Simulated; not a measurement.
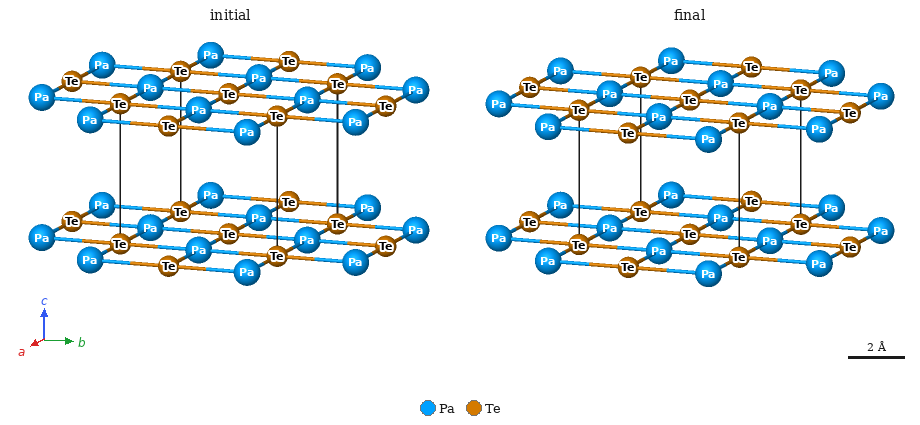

The structure of solid PaTe (built on the PbO type) (coarse preliminary run) before (left) and after (right) a relaxation, at one scale.

A ball-and-stick model of the cell of the calculation, seen slightly off an axis.

Case: volume 46.144 Å^3/atom.

Computed with an electronic-structure code, DFT PBEsol, scalar-relativistic, plane waves, PAW. Set-up: plane-wave cutoff 420 eV; k-point mesh 4 × 4 × 4; occupations gaussian; smearing width 0.05 eV; collinear spin; cell relaxed at fixed volume; force threshold 0.04 eV/Å; at most 40 steps.

Question: What changed between the two?

Answer: Over 1 accepted move (2 points after the start) the energy falls by 75.2 meV per cell of the calculation. Pressure: −1.75 GPa at the start and −4.23 GPa at the end. The SCF was repeated once at an unchanged geometry on a basis and grid sized afresh for the cell, which shifted the energy by 0.2 meV per cell of the calculation at most. The atoms keep their places relative to the cell (all moves are under 0.005 Å). The drawn cell changes at constant volume: a = b 6.005 → 6.134 Å (+2.2 %), c 5.118 → 4.905 Å (−4.2 %). Among the contacts that change: Pa–Te 3.003 → 3.067 Å. The space group stays P4/mmm (No. 123). The run took 22 s on 4 threads of Arm Neoverse V1, on a shared host, peak memory 0.74 GiB.
